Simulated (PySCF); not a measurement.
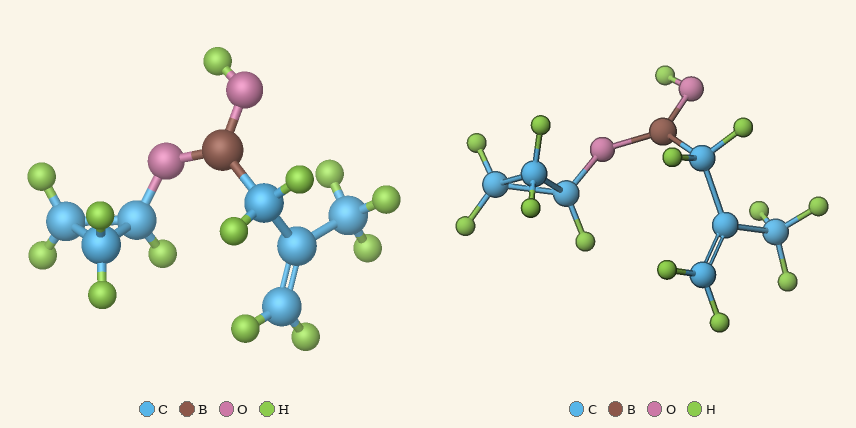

Both panels show the same species.

The geometry was computed by an optimisation with GFN2-xTB. No frequency run is at hand to confirm it as a minimum.

Description:

Formula C7H13BO2. Its SMILES string is `C=C(C)CB(O)OC1CC1`. Independent rings (smallest set): 1 of 3 members. Among its groups: alkene. The point group is C1. Coordination, clear cases only: 2 C trigonal planar; 2 C tetrahedral; 1 B trigonal planar; 2 O bent.

The parts below concern this one geometry. Atoms keep their numbers from picture to picture.

**Dipole moment**

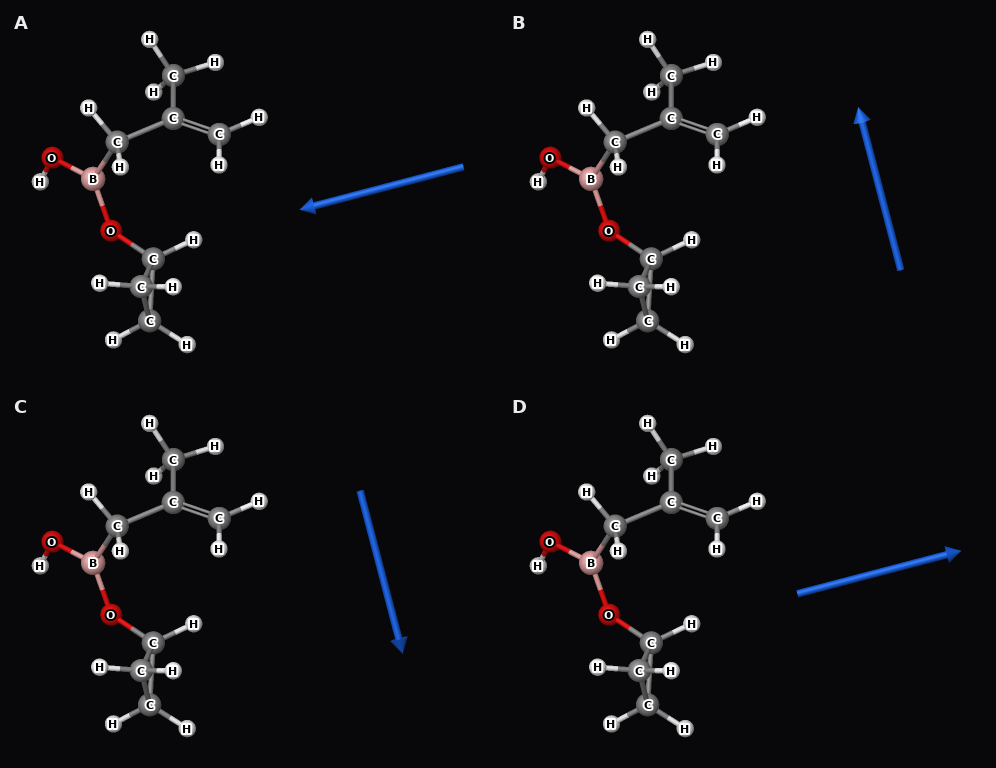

The same molecule four times, each with an arrow. No frequency run is at hand to confirm it as a minimum. Method: PBE0/pcSseg-1, gas phase (PySCF 2.14.0).

**Which arrow points along the dipole moment, from the negative to the positive end?**

C. The dipole moment is 1.22 D.

**NMR shielding**

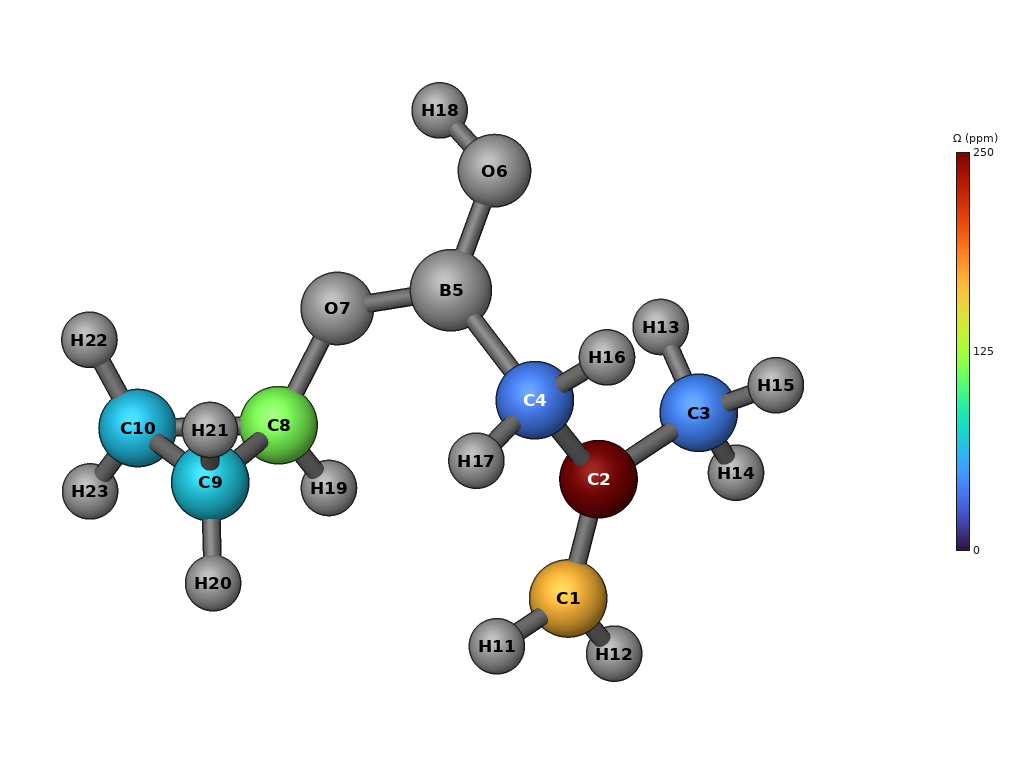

The C atoms are coloured by the span of their shielding tensor. No frequency run is at hand to confirm it as a minimum. Method: GIAO PBE0/pcSseg-1 NMR shielding, non-relativistic, gas phase (PySCF 2.14.0). Principal shieldings σ11 ≤ σ22 ≤ σ33, span Ω = σ33 − σ11, skew κ = 3(σiso − σ22)/Ω.

**Which C atom has the most anisotropic shielding?**

C2, with a span of 249 ppm.

Give the shielding tensors of the C atoms.

| atom | σ11 | σ22 | σ33 | σiso | Ω | κ |
| --- | --- | --- | --- | --- | --- | --- |
| C1 | −28.6 | 101.9 | 139.9 | 71.1 | 168.5 | −0.55 |
| C2 | −86.7 | 27.9 | 162.5 | 34.6 | 249.2 | 0.08 |
| C3 | 144.0 | 148.3 | 186.2 | 159.5 | 42.1 | 0.80 |
| C4 | 139.8 | 152.0 | 179.1 | 157.0 | 39.3 | 0.38 |
| C8 | 90.7 | 114.2 | 204.9 | 136.6 | 114.2 | 0.59 |
| C9 | 143.7 | 174.7 | 211.8 | 176.7 | 68.2 | 0.09 |
| C10 | 148.1 | 174.8 | 213.0 | 178.6 | 64.9 | 0.18 |

Shieldings and span in ppm.

**Ring current**

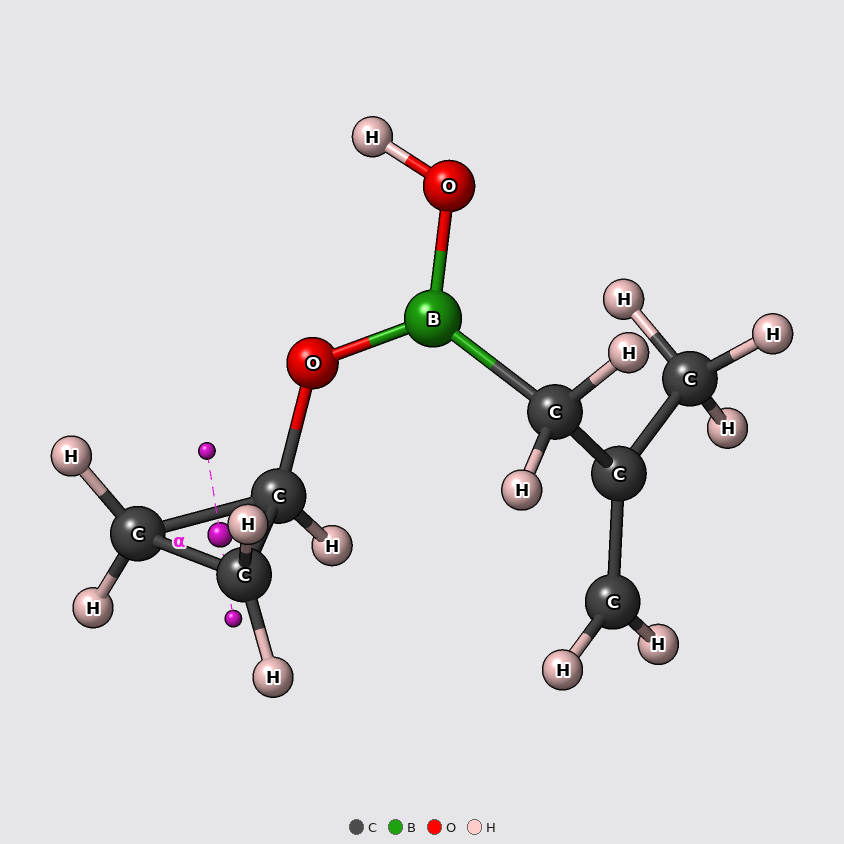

The small points mark where nucleus-independent chemical shifts (NICS) were computed: at the centre of each lettered ring and 1 Å above and below it. No frequency run is at hand to confirm it as a minimum. Method: GIAO PBE0/pcSseg-1 NMR shielding, non-relativistic, gas phase (PySCF 2.14.0).

Give NICS(0), NICS(1) and the out-of-plane component NICS(1)zz for each ring (means of the two sides).

```csv
ring,members,NICS(0),NICS(1),NICS(1)zz
α,C3,−40.0,−8.3,−19.9
```

Values in ppm.

The geometry is semi-empirical. Around B such bond lengths and angles can be off by a tenth of an ångström or more and by several degrees, and values that hang on the shape move with them.

Time and hardware: the PBE0/pcSseg-1 NMR shielding run behind this (23 atoms in its input) took 38 s (wall time) on one thread (processor not recorded).
